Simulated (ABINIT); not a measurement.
## Positron calculation, with input and output: NaCu (part 1 of 2)

System: NaCu (Cmmm, 2 atoms in the cell).
Method: Kohn-Sham DFT of a periodic cell, RPBE, JTH PAW PBE v2.0, no spin polarisation (ABINIT 10.8.3).

The structure was built on a prototype by a generator; it need not be a known phase.

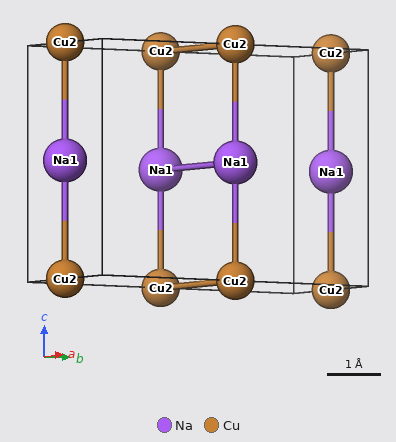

The input geometry (ball-and-stick view of the cell 2 times as large as that of the calculation, set on its symmetry axes, seen at an oblique angle; atoms are numbered from 1 in the order of the input). An atom can appear more than once, as a periodic image. Near neighbours in the periodic cell (some may lie outside the picture): Na has 2 Cu at 2.28 Å and 2 Na at 2.60 Å; Cu has 2 Cu at 2.60 Å and 2 Na at 2.28 Å.

**Input**
```
# Datasets
ndtset 2

# Pseudopotentials
pp_dirpath "./"
pseudos "Na.GGA_PBE-JTH.xml, Cu.GGA_PBE-JTH.xml"

# Structure
structure "poscar:POSCAR"
natom 2
chkprim 0
chksymtnons 0
tolsym 1.0e-6

# Plane-wave basis
ecut 40.0
pawecutdg 62.0

# Exchange and correlation
ixc 15

# SCF cycle
nstep 80

# Output
iomode 3
prteig 0
prtebands 0
prtwf 0

# Dataset 1: electrons
kptopt1 1
ngkpt1 8 8 4
nshiftk1 1
shiftk1 0.0 0.0 0.0
nband1 18
occopt1 6
tsmear1 0.136 eV
tolvrs1 1.0e-10
prtden1 1

# Dataset 2: positron in the electrons' density
positron2 1
ixcpositron2 1
getden2 1
kptopt2 0
nkpt2 1
kpt2 0.0 0.0 0.0
nband2 1
occopt2 2
occ2 1.0
posocc2 1.0
toldfe2 1.0e-7
nline2 10
nnsclo2 2
optforces2 0
optstress2 0
prtden2 0
```

**File POSCAR**
```
NaCu
1.0
    1.2978101700     -3.0664050700      0.0000000000
    1.2978101700      3.0664050700      0.0000000000
    0.0000000000      0.0000000000      4.5533635900
Na Cu
1 1
Direct
    0.5000000000      0.5000000000      0.5000000000  Na
    0.5000000000      0.5000000000      0.0000000000  Cu
```

Run as:
```bash
abinit run.abi > log 2>&1
```

**The program's output**
```
.Version 10.8.3 of ABINIT
 DATASET    1 : space group Cm m m (# 65); Bravais oC (1-face-center ortho.)
================================================================================
 Values of the parameters that define the memory need for DATASET  1.
     intxc =       0    ionmov =       0      iscf =      17    lmnmax =      18
     lnmax =       6     mgfft =      50  mpssoang =       3    mqgrid =    3050
     natom =       2  nloc_mem =       2    nspden =       1   nspinor =       1
    nsppol =       1      nsym =       8    n1xccc =       1    ntypat =       2
    occopt =       6   xclevel =       2
       mpw =        2979          nfft =       64800          nkpt =          63
 PAW method is used; the additional fine FFT grid is defined by:
   mgfftf=        64    nfftf =    147456
================================================================================
================================================================================

 DATASET    2 : space group Cm m m (# 65); Bravais oC (1-face-center ortho.)
================================================================================
 Values of the parameters that define the memory need for DATASET  2.
     intxc =       0    ionmov =       0      iscf =      17    lmnmax =      18
     lnmax =       6     mgfft =      50  mpssoang =       3    mqgrid =    3050
     natom =       2  nloc_mem =       2    nspden =       1   nspinor =       1
    nsppol =       1      nsym =       8    n1xccc =       1    ntypat =       2
    occopt =       2   xclevel =       2
       mpw =        1460          nfft =       64800          nkpt =           1
 PAW method is used; the additional fine FFT grid is defined by:
   mgfftf=        64    nfftf =    147456
================================================================================
================================================================================

--------------------------------------------------------------------------------
------------- Echo of variables that govern the present computation ------------
--------------------------------------------------------------------------------
 -outvars: echo values of preprocessed input variables --------
            acell      1.0000000000E+00  1.0000000000E+00  1.0000000000E+00 Bohr
              amu      2.29897680E+01  6.35460000E+01
          chkprim           0
      chksymtnons           0
             ecut      4.00000000E+01 Hartree
           getden1          0
           getden2          1
                       outvar_i_n : Printing only first  50 k-points.
              ixc          15
           jdtset        1    2
                       outvar_i_n : Printing only first  50 k-points.
           kptopt1          1
           kptopt2          0
         kptrlatt        8    0    0      0    8    0      0    0    4
          kptrlen1     3.44184405E+01
          kptrlen2     3.00000000E+01
            natom           2
            nband1         18
            nband2          1
           ndtset           2
            ngfft          36      36      50
          ngfftdg          48      48      64
             nkpt1         63
             nkpt2          1
            nline1          4
            nline2         10
           nnsclo1          0
           nnsclo2          2
            nstep          80
             nsym           8
           ntypat           2
                       prtocc : prtvol=0, do not print more k-points.
           occopt1          6
           occopt2          2
        optforces1          2
        optforces2          0
        optstress1          1
        optstress2          0
        pawecutdg      6.20000000E+01 Hartree
         positron1          0
         positron2          1
           prtden1          1
           prtden2          0
        prtebands           0
           prteig           0
            prtwf           0
            rprim      2.4525057847E+00 -5.7946657734E+00  0.0000000000E+00
                       2.4525057847E+00  5.7946657734E+00  0.0000000000E+00
                       0.0000000000E+00  0.0000000000E+00  8.6046101368E+00
           shiftk1     0.00000000E+00  0.00000000E+00  0.00000000E+00
           shiftk2     5.00000000E-01  5.00000000E-01  5.00000000E-01
          spgroup          65
           toldfe1     0.00000000E+00 Hartree
           toldfe2     1.00000000E-07 Hartree
           tolsym      1.00000000E-06
           tolvrs1     1.00000000E-10
           tolvrs2     0.00000000E+00
           tsmear1     4.99790782E-03 Hartree
           tsmear2     1.00000000E-02 Hartree
            typat      1  2
           useylm           1
                       outvars : Printing only first  50 k-points.
           xangst      1.2978101700E+00 -1.0543746185E-16  2.2766817950E+00
                       1.2978101700E+00 -1.0543746185E-16  0.0000000000E+00
            xcart      2.4525057847E+00 -1.9924792631E-16  4.3023050684E+00
                       2.4525057847E+00 -1.9924792631E-16  0.0000000000E+00
             xred      5.0000000000E-01  5.0000000000E-01  5.0000000000E-01
                       5.0000000000E-01  5.0000000000E-01  0.0000000000E+00
            znucl       11.00000   29.00000

================================================================================

 chkinp: Checking input parameters for consistency, jdtset=   1.

 chkinp: Checking input parameters for consistency, jdtset=   2.

================================================================================
== DATASET  1 ==================================================================

--- !DatasetInfo
iteration_state: {dtset: 1, }
dimensions: {natom: 2, nkpt: 63, mband: 18, nsppol: 1, nspinor: 1, nspden: 1, mpw: 2979, }
cutoff_energies: {ecut:  40.0, pawecutdg:  62.0, }
electrons: {nelect:   2.80000000E+01, charge:   0.00000000E+00, occopt:   6.00000000E+00, tsmear:   4.99790782E-03, }
meta: {optdriver: 0, ionmov: 0, optcell: 0, iscf: 17, paral_kgb: 0, }
...

 Exchange-correlation functional for the present dataset will be:
  GGA: RPBE functional - ixc=15
  Hammer, L. B. Hansen, and J. K. Norskov, PRB 59, 7413 (1999)

 Real(R)+Recip(G) space primitive vectors, cartesian coordinates (Bohr,Bohr^-1):
 R(1)=  2.4525058 -5.7946658  0.0000000  G(1)=  0.2038731 -0.0862863  0.0000000
 R(2)=  2.4525058  5.7946658  0.0000000  G(2)=  0.2038731  0.0862863  0.0000000
 R(3)=  0.0000000  0.0000000  8.6046101  G(3)=  0.0000000  0.0000000  0.1162168
 Unit cell volume ucvol=  2.4456800E+02 bohr^3
 Angles (23,13,12)=  9.00000000E+01  9.00000000E+01  1.34120429E+02 degrees

 Coarse grid specifications (used for wave-functions):

 getcut: wavevector=  0.0000  0.0000  0.0000  ngfft=  36  36  50
         ecut(hartree)=     40.000   => boxcut(ratio)=   2.01087

 Fine grid specifications (used for densities):

 getcut: wavevector=  0.0000  0.0000  0.0000  ngfft=  48  48  64
         ecut(hartree)=     62.000   => boxcut(ratio)=   2.09840

--- Pseudopotential description ------------------------------------------------
- pspini: atom type   1  psp file is ./Na.GGA_PBE-JTH.xml
 Pseudopotential format is: paw10
 basis_size (lnmax)=  4 (lmn_size=  8), orbitals=   0   0   1   1
 Spheres core radius: rc_sph= 1.60198715
 Shapefunction is SIN type: shapef(r)=[sin(pi*r/rshp)/(pi*r/rshp)]**2
 Radius for shape functions =  1.40530451
 Compensation charge density is not taken into account in XC energy/potential

- pspini: atom type   2  psp file is ./Cu.GGA_PBE-JTH.xml
 Pseudopotential format is: paw10
 basis_size (lnmax)=  6 (lmn_size= 18), orbitals=   0   0   1   1   2   2
 Spheres core radius: rc_sph= 2.00090475
 Shapefunction is SIN type: shapef(r)=[sin(pi*r/rshp)/(pi*r/rshp)]**2
 Radius for shape functions =  1.80603571
 Compensation charge density is not taken into account in XC energy/potential

   1.54883393E+03                                ecore*ucvol(ha*bohr**3)
--------------------------------------------------------------------------------

================================================================================

--- !BeginCycle
iteration_state: {dtset: 1, }
solver: {iscf: 17, nstep: 80, nline: 4, wfoptalg: 10, }
tolerances: {tolvrs: 1.00E-10, }
...

     iter   Etot(hartree)      deltaE(h)  residm     nres2
 ETOT  1  -243.67301173014    -2.437E+02 5.917E+00 2.884E+01
 ETOT  2  -245.94938263810    -2.276E+00 6.365E-02 3.604E+01
 ETOT  3  -245.90765626860     4.173E-02 3.357E-02 3.902E+00
 ETOT  4  -245.90478244929     2.874E-03 3.529E-02 1.243E+00
 ETOT  5  -245.90325504949     1.527E-03 1.993E-03 2.459E-01
 ETOT  6  -245.90277805154     4.770E-04 9.665E-04 7.508E-03
 ETOT  7  -245.90276321682     1.483E-05 6.212E-04 7.010E-03
 ETOT  8  -245.90275954451     3.672E-06 2.208E-04 1.405E-03
 ETOT  9  -245.90275773336     1.811E-06 1.725E-04 9.251E-06
 ETOT 10  -245.90275777227    -3.890E-08 8.746E-05 1.936E-06
 ETOT 11  -245.90275777155     7.143E-10 1.105E-04 2.321E-07
 ETOT 12  -245.90275777129     2.642E-10 4.829E-05 5.625E-09
 ETOT 13  -245.90275777140    -1.090E-10 1.644E-04 1.448E-09
 ETOT 14  -245.90275777140    -2.160E-12 5.204E-05 2.756E-10
 ETOT 15  -245.90275777139     7.560E-12 2.311E-04 3.115E-12

 At SCF step   15       nres2   =  3.12E-12 < tolvrs=  1.00E-10 =>converged.

 Cartesian components of stress tensor (hartree/bohr^3)
  sigma(1 1)= -8.36591389E-05  sigma(3 2)=  0.00000000E+00
  sigma(2 2)=  1.45509406E-04  sigma(3 1)=  0.00000000E+00
  sigma(3 3)= -1.26136857E-03  sigma(2 1)=  0.00000000E+00

--- !ResultsGS
iteration_state: {dtset: 1, }
comment   : Summary of ground state results
lattice_vectors:
- [  2.4525058,  -5.7946658,   0.0000000, ]
- [  2.4525058,   5.7946658,   0.0000000, ]
- [  0.0000000,   0.0000000,   8.6046101, ]
lattice_lengths: [   6.29229,    6.29229,    8.60461, ]
lattice_angles: [ 90.000,  90.000, 134.120, ] # degrees, (23, 13, 12)
lattice_volume:   2.4456800E+02
convergence: {deltae:  7.560E-12, res2:  3.115E-12, residm:  2.311E-04, diffor: null, }
etotal    :  -2.45902758E+02
entropy   :   0.00000000E+00
fermie    :   1.06631798E-01
cartesian_stress_tensor: # hartree/bohr^3
- [ -8.36591389E-05,   0.00000000E+00,   0.00000000E+00, ]
- [  0.00000000E+00,   1.45509406E-04,   0.00000000E+00, ]
- [  0.00000000E+00,   0.00000000E+00,  -1.26136857E-03, ]
pressure_GPa:   1.1764E+01
xred      :
- [  5.0000E-01,   5.0000E-01,   5.0000E-01, Na]
- [  5.0000E-01,   5.0000E-01,   0.0000E+00, Cu]
cartesian_forces: # hartree/bohr
- [ -0.00000000E+00,  -0.00000000E+00,  -0.00000000E+00, ]
- [ -0.00000000E+00,  -0.00000000E+00,  -0.00000000E+00, ]
force_length_stats: {min:   0.00000000E+00, max:   0.00000000E+00, mean:   0.00000000E+00, }
...

 Integrated electronic density in atomic spheres:
 ------------------------------------------------
 Atom  Sphere_radius  Integrated_density
    1        1.60199          7.65281291
    2        2.00090         17.34922997

================================================================================

 ----iterations are completed or convergence reached----

 Mean square residual over all n,k,spin=   29.353E-08; max=  23.106E-05
 reduced coordinates (array xred) for    2 atoms
       0.500000000000      0.500000000000      0.500000000000
       0.500000000000      0.500000000000      0.000000000000
 rms dE/dt=  0.0000E+00; max dE/dt=  0.0000E+00; dE/dt below (all hartree)
    1       0.000000000000      0.000000000000      0.000000000000
    2       0.000000000000      0.000000000000      0.000000000000

 cartesian coordinates (angstrom) at end:
    1      1.29781017000000    -0.00000000000000     2.27668179500000
    2      1.29781017000000    -0.00000000000000     0.00000000000000
```

Cost: the ABINIT run behind this (2 atoms in its input) took 1.8 min of wall time on one thread of Arm Neoverse V2. The host was shared with other jobs.
